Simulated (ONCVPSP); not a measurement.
# Pseudopotential generation, with input and output: Nd

Neodymium (Nd, Z = 60), core [Kr] 4d10 5s2, reference valence 4f4 5p6 (an ion of charge +2), valence charge 12. Computed at this level: ONCV potential, PBE, scalar-relativistic, made with ONCVPSP 4.0.1.

## Input
```
# ATOM AND REFERENCE CONFIGURATION
# atsym  z   nc   nv     iexc    psfile
  Nd 60.00   10    2        4      upf
#
#   n    l    f
    1    0    2.00
    2    0    2.00
    2    1    6.00
    3    0    2.00
    3    1    6.00
    3    2   10.00
    4    0    2.00
    4    1    6.00
    4    2   10.00
    5    0    2.00
    4    3    4.00
    5    1    6.00
#
# PSEUDOPOTENTIAL AND OPTIMIZATION
# lmax
    3
#
#   l,   rc,      ep,       ncon, nbas, qcut
    0    2.60    0.08    4    7    2.20
    1    2.40    0.00    4    8    5.80
    2    2.15    0.39    4    8    3.90
    3    1.00    0.00    3    7   16.90
#
# LOCAL POTENTIAL
# lloc, lpopt,  rc(5),   dvloc0
    4    5    0.75    1.00
#
# VANDERBILT-KLEINMAN-BYLANDER PROJECTORs
# l, nproj, debl
    0    1    1.10
    1    1    3.80
    2    2    1.90
    3    2    1.50
#
# MODEL CORE CHARGE
# icmod, fcfact, rcfact
    3    2.75    1.60
#
# LOG DERIVATIVE ANALYSIS
# epsh1, epsh2, depsh
   -3.00    5.00    0.02
#
# OUTPUT GRID
# rlmax, drl
    6.00    0.01
#
# TEST CONFIGURATIONS
# ncnf
    4
# nvcnf
#   n    l    f
    3
    4    3    4.00
    5    1    6.00
    6    0    2.00
#
    3
    4    3    4.00
    5    1    6.00
    6    0    1.00
#
    2
    4    3    3.00
    5    1    6.00
#
    3
    4    3    3.00
    5    1    6.00
    6    0    2.00
#
```

Hardware: 1 CPU thread, shared host.

Run as:
```bash
oncvpsp.x < Nd.dat > Nd.out
```

## Output (extracts)
```
ONCVPSP  (Optimized Norm-Conservinng Vanderbilt PSeudopotential)
scalar-relativistic version 4.0.1

#   n    l    f        energy (Ha)
    1    0    2.00    -1.5955351E+03
    2    0    2.00    -2.5846193E+02
    2    1    6.00    -2.3108799E+02
    3    0    2.00    -5.6441198E+01
    3    1    6.00    -4.7809518E+01
    3    2   10.00    -3.5840410E+01
    4    0    2.00    -1.1601160E+01
    4    1    6.00    -8.7750781E+00
    4    2   10.00    -4.7592165E+00
    5    0    2.00    -1.9635209E+00
    4    3    4.00    -5.3560608E-01
    5    1    6.00    -1.2855703E+00

Reference configufation results
  iterations    27
  all-electron total energy (Ha)   -9.62337475D+03

Begin loop to  construct optimized pseudo wave functions
and semi-local pseudopoentials for all angular momenta

WARNING wellstate: moderately localized bound state found for n= 6 l=  0
WARNING scattering state with energy  0.05000000
WARNING will be used for the first projector

   Wellstate for l =  0  n =  7
     eigenvalue =   0.0500
     asymptotic potential =   0.5500
     half-point radius =  6.0674

Calculating optimized projector #   1

 for l=   0

    Fraction of norm inside rc  0.131391
    Optimizing pswf for qcut=   2.20 a_B^-1,  ecut=   2.43 Ha
    Residual kinetic energy error=  6.82D-03 Ha

    Energy error per electron        Cutoff
         Ha          eV             Ha
         0.01000     0.27211        1.89
         0.00100     0.02721       15.46
         0.00010     0.00272       19.44
         0.00001     0.00027       27.91

Calculating optimized projector #   1

 for l=   1

    Fraction of norm inside rc  0.877143
    Optimizing pswf for qcut=   5.81 a_B^-1,  ecut=  16.87 Ha
    Residual kinetic energy error=  3.19D-07 Ha

    Energy error per electron        Cutoff
         Ha          eV             Ha
         0.01000     0.27211        4.10
         0.00100     0.02721        8.86
         0.00010     0.00272       12.23
         0.00001     0.00027       14.21

WARNING wellstate: moderately localized bound state found for n= 5 l=  2
WARNING scattering state with energy  0.05000000
WARNING will be used for the first projector

   Wellstate for l =  2  n =  6
     eigenvalue =   0.0500
     asymptotic potential =   0.5500
     half-point radius =  5.3580

   Wellstate for l =  2  n =  7
     eigenvalue =   1.9500
     asymptotic potential =   2.4500
     half-point radius =  3.7151

Calculating optimized projector #   1

 for l=   2

    Fraction of norm inside rc  0.164532
    Optimizing pswf for qcut=   3.89 a_B^-1,  ecut=   7.58 Ha
    Residual kinetic energy error=  2.67D-04 Ha

    Energy error per electron        Cutoff
         Ha          eV             Ha
         0.01000     0.27211        4.85
         0.00100     0.02721        6.65
         0.00010     0.00272        8.60
         0.00001     0.00027       15.21

Calculating optimized projector #   2

 for l=   2

    Fraction of norm inside rc  0.108042
    Optimizing pswf for qcut=   3.89 a_B^-1,  ecut=   7.58 Ha
    Residual kinetic energy error=  1.61D-03 Ha

    Energy error per electron        Cutoff
         Ha          eV             Ha
         0.01000     0.27211        6.53
         0.00100     0.02721        7.81
         0.00010     0.00272       11.98
         0.00001     0.00027       26.61

   Wellstate for l =  3  n =  5
     eigenvalue =   0.9644
     asymptotic potential =   1.4644
     half-point radius =  2.4687

Calculating optimized projector #   1

 for l=   3

    Fraction of norm inside rc  0.560647
    Optimizing pswf for qcut=  16.91 a_B^-1,  ecut= 142.98 Ha
    Residual kinetic energy error=  3.27D-06 Ha

    Energy error per electron        Cutoff
         Ha          eV             Ha
         0.01000     0.27211       98.80
         0.00100     0.02721      114.53
         0.00010     0.00272      126.78
         0.00001     0.00027      136.99

Calculating optimized projector #   2

 for l=   3

    Fraction of norm inside rc  0.095793
    Optimizing pswf for qcut=  16.91 a_B^-1,  ecut= 142.98 Ha
    Residual kinetic energy error=  1.55D-06 Ha

    Energy error per electron        Cutoff
         Ha          eV             Ha
         0.01000     0.27211       91.25
         0.00100     0.02721      109.82
         0.00010     0.00272      123.98
         0.00001     0.00027      134.85

Construct Vanderbilt / Kleinmman-Bylander projectors

B matrix Hermiticity error, ll=   2
   1   2    9.1789E-05

  Orthonormal projector coefficients  8.7225E+00  6.5506E-01

B matrix Hermiticity error, ll=   3
   1   2    3.0363E-04

  Orthonormal projector coefficients -1.3840E+01 -4.2274E+00

Model core correction analysis
  based on d2Exc/dn_idn_j

d2excae - all-electron derivatives

   -1.757387D-02   -1.083557D-02
   -1.083525D-02   -2.319482D-02

d2excps - pseudofunction derivatives with no core correction

   -5.648979D-02   -1.814695D-02
   -1.814733D-02   -2.766254D-02

rms 2nd derivative error    2.025668E-02

rmatch, rhocmatch    1.1820    3.9656

Teter function model core charge with specified parameters

d2excps - pseudofunction derivatives with core correction

   -4.037360D-02   -1.345409D-02
   -1.345407D-02   -2.201889D-02

rms 2nd derivative error    1.156423E-02

Pseudoatom total energy  -39.892030

Diagnostic tests using Vanderbilt-Kleinman-Bylander pseudopotentials
  1 or more projectors used as specified by nproj input data

   l    rcore       rmatch      e in        delta e   norm test  slope test

   0   2.6034424   2.6824886   0.0500000   0.0000051   1.0000048   1.0000048

   1   2.4086529   2.4817849  -1.2855703  -0.0000010   0.9999974   1.0000018

   2   2.1627712   2.2284376   0.0500000   0.0000018   1.0000868   1.0000868
   2   2.1627712   2.2284376   1.9500000   0.0000158   1.0006988   1.0006988

   3   1.0057014   1.0362366  -0.5356061   0.0000473   1.0002200   1.0000356
   3   1.0057014   1.0362366   0.9643939  -0.0000317   1.0005216   1.0005216

 Testing for bound ghosts
   n   l    E NL Schr. Eq   E Basis Diag.   E Cutoff

       0                      -28.369682     18.45  WARNING - GHOST(-)
       0                       -7.242436     18.45  WARNING - GHOST(-)
       0                       -0.505489     18.45  WARNING - GHOST(-)
       0                       -0.057685     18.45  WARNING - GHOST(-)

       1                       -9.583641     38.55  WARNING - GHOST(-)
   2   1       -1.285571       -1.285561     38.55

   3   2       -0.498885       -0.495457     74.17

   4   3       -0.535559       -0.510084    292.21

 Testing for highly-localized positive-energy ghosts
       l    <radius>/rc     E Basis Diag.   E Cutoff

       0        0.992587        0.415803     18.45  WARNING - GHOST(+)

       2        0.243951        2.252781     74.17  WARNING - GHOST(+)

Test configuration 0

   n   l     f        eae           eps        diff
   1   0  2.0000-1595.53513128
   2   0  2.0000 -258.46193054
   2   1  6.0000 -231.08799272
   3   0  2.0000  -56.44119771
   3   1  6.0000  -47.80951793
   3   2 10.0000  -35.84041023
   4   0  2.0000  -11.60115973
   4   1  6.0000   -8.77507814
   4   2 10.0000   -4.75921651
   5   0  2.0000   -1.96352089
   4   3  4.0000   -0.53560608   -0.53555882    4.73D-05
   5   1  6.0000   -1.28557034   -1.28557139   -1.05D-06

    Total energies and differences
      AE_ref= -9.62337475D+03  AE_tst= -9.62337475D+03  dif=  0.00D+00
      PS_ref= -3.98920295D+01  PS_tst= -3.98920295D+01  dif=  4.26D-14
      PSP excitation error= -4.26D-14

Test configuration 1

psatom: WARNING lschvkbb convergence error n,l,iter=   1   0   2
ea(ii),et,emin,emax -4.921756E-01 -5.413932E-01 -5.413932E-01 -5.413932E-01
run_config: WARNING for fully non-local PS atom, stg. 2
 WARNING no output for configuration 2

Test configuration 2

psatom: WARNING lschvkbb convergence error n,l,iter=   1   0   2
ea(ii),et,emin,emax -4.921756E-01 -5.413932E-01 -5.413932E-01 -5.413932E-01
run_config: WARNING for fully non-local PS atom, stg. 2
 WARNING no output for configuration 3

Test configuration 3

   n   l     f        eae           eps        diff
   1   0  2.0000-1596.16804865
   2   0  2.0000 -259.11780044
   2   1  6.0000 -231.74043302
   3   0  2.0000  -57.12850911
   3   1  6.0000  -48.49611861
   3   2 10.0000  -36.52426469
   4   0  2.0000  -12.26811252
   4   1  6.0000   -9.43552955
   4   2 10.0000   -5.40785391
   5   0  2.0000   -2.47858076
   4   3  3.0000   -1.13125752   -1.14594177   -1.47D-02
   5   1  6.0000   -1.76578869   -1.77202535   -6.24D-03

    Total energies and differences
      AE_ref= -9.62337475D+03  AE_tst= -9.62254977D+03  dif=  8.25D-01
      PS_ref= -3.98920295D+01  PS_tst= -3.90620445D+01  dif=  8.30D-01
      PSP excitation error= -5.01D-03

Test configuration 4

psatom: WARNING lschvkbb convergence error n,l,iter=   1   0   2
ea(ii),et,emin,emax -7.839180E-01 -8.623098E-01 -8.623098E-01 -8.623098E-01
run_config: WARNING for fully non-local PS atom, stg. 2
 WARNING no output for configuration 5
```

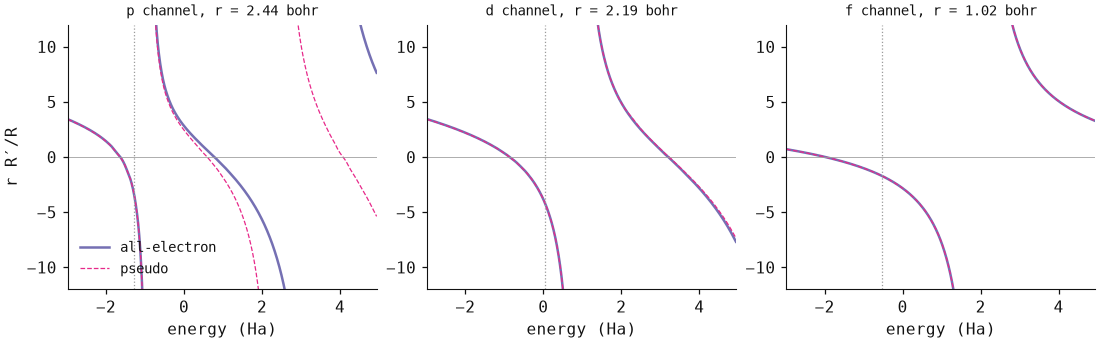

Fig. 1: Logarithmic derivatives r R′/R at the test radius against energy, all-electron atom (solid) and pseudo-atom (dashed). Here R(r) is the radial function. The dotted line marks the reference energy of the channel. Not drawn: s: not judged, the stored energies step over a narrow level.

- Poles, where the radial function vanishes at the test radius: p: all-electron at -0.9 and 3.5 Ha, pseudo at -0.9 and 2.4 Ha; d: all-electron at 0.9 Ha, pseudo at 0.9 Ha; f: all-electron at 2.0 Ha, pseudo at 2.0 Ha.
- Zeros of the logarithmic derivative: p: all-electron -1.6 and 0.8 Ha, pseudo -1.6, 0.6 and 4.1 Ha; d: all-electron -0.9 and 3.2 Ha, pseudo -0.9 and 3.2 Ha; f: all-electron -2.0 Ha, pseudo -2.0 Ha. The potential isn't sound: its ghost test gives GHOST(-) flagged for s at -772.0 eV, s at -197.1 eV, s at -13.8 eV, s at -1.57 eV, p at -260.8 eV; GHOST(+) flagged for s at 11.3 eV, d at 61.3 eV.

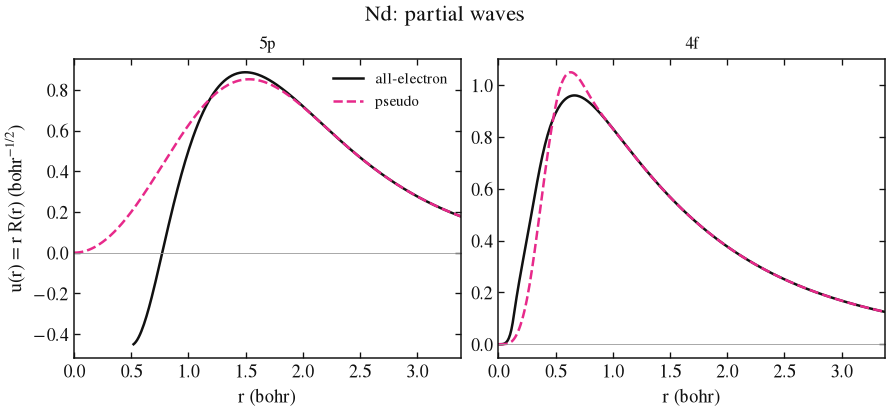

Fig. 2: Pseudo-waves (dashed) against the all-electron radial functions (solid). The innermost oscillations of some all-electron curves aren't drawn. Reference configuration 4f4 5p6.

- Matching radii: 5p at 2.40 bohr; 4f at 1.00 bohr. The curves merge smoothly, so the plot gives these only roughly.
- Nodes of the pseudo-waves: 5p has no node; 4f has no node.
- Cutoffs needed: 115 Ha (loose) and 127 Ha (tight), as the cutoffs at which the residual kinetic energy of the hardest occupied pseudo-wave falls to 1 and 0.1 mHa per electron.

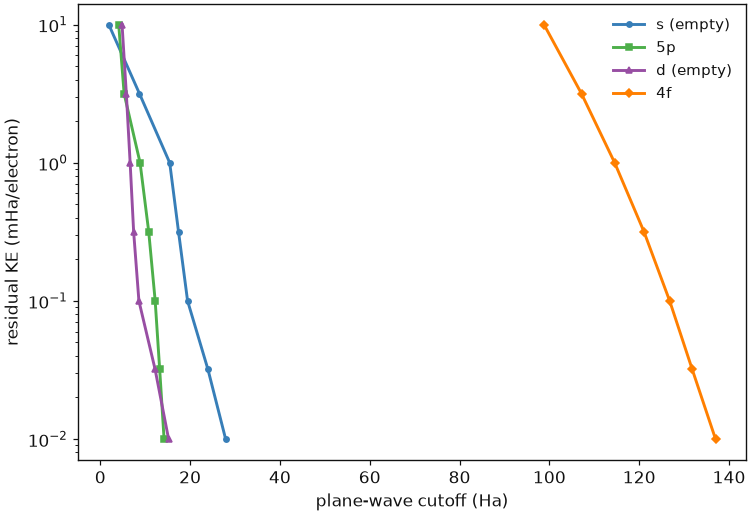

Fig. 3: Residual kinetic energy of the pseudo-waves (the first of each channel, and further valence shells) beyond the plane-wave cutoff, as the generator prints it.

- Cutoffs for 1 mHa per electron: 4f: 115 Ha; s (empty): 15 Ha; 5p: 8.9 Ha; d (empty): 6.6 Ha.
- Hardest wave at 1 mHa per electron: 4f, with rc = 1.00 bohr and qcut = 16.9 1/bohr. The optimisation minimises, but can't always remove, the kinetic energy above qcut²/2 = 142.8 Ha, and a larger rc would as a rule soften the wave at some cost in transferability.
- Cutoffs for the occupied states: 115 Ha for 1 mHa and 127 Ha for 0.1 mHa per electron. The first is set by 4f.

## Key numbers

- outcome: generated, with a ghost state
- cutoffs needed: 115 Ha and 127 Ha (the cutoffs at which the residual kinetic energy of the hardest occupied pseudo-wave falls to 1 and 0.1 mHa per electron)
- ghost test: GHOST(-) flagged for s at -772.0 eV, s at -197.1 eV, s at -13.8 eV, s at -1.57 eV, p at -260.8 eV; GHOST(+) flagged for s at 11.3 eV, d at 61.3 eV
- configuration tests: 3 of 4 tests not solved
- rms error of d²Exc/dni dnj: 20.26 mHa without and 11.56 mHa with the model core
- largest excitation error among the tests solved: -136 meV (all-electron minus pseudo) for 4f3 5p6
- clearest signs, in the scattering phases, of states that the all-electron atom lacks: s near 0.4 Ha
- range over which the phases arctan(r R′/R) at the test radius agree within 0.05 rad (a looser test near the poles than one of phase shifts): p: up to about 0.0 Ha; d: up to about 3.1 Ha; f: over the whole range computed; s: not judged, the stored energies step over a narrow level
- wall time: 3.4 s

## Notes

The potential has a bound ghost state, so it can't be used as it stands. The scattering phases part by more than π/2 and stay apart in p from about 4.1 Ha: a level there is either far displaced or one that only the pseudo-atom has. Warnings of the program, in the generation or the tests: wellstate: moderately localized bound state found for n= 5 l= 2; wellstate: moderately localized bound state found for n= 6 l= 0.
